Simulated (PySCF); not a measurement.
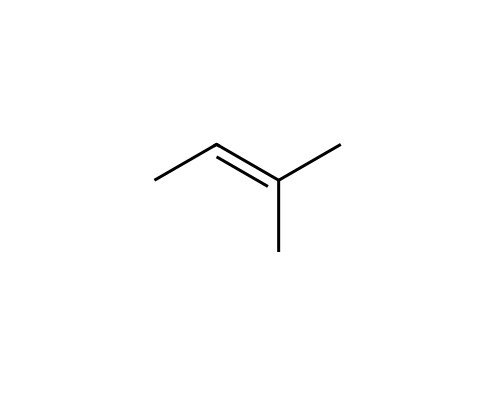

Figure made from data computed with PySCF.

A structural formula.

Q: Transcribe the drawing into SMILES.

A: CC=C(C)C

Q: Give the formula, hydrogens included.

A: C5H10.

The PBE0-D3(BJ)/def2-SVP geometry optimisation behind this (15 atoms in its input) needed 55 s of wall time on one thread of Arm Neoverse V1, with a peak memory of 0.5 GiB. The host was shared with other jobs.
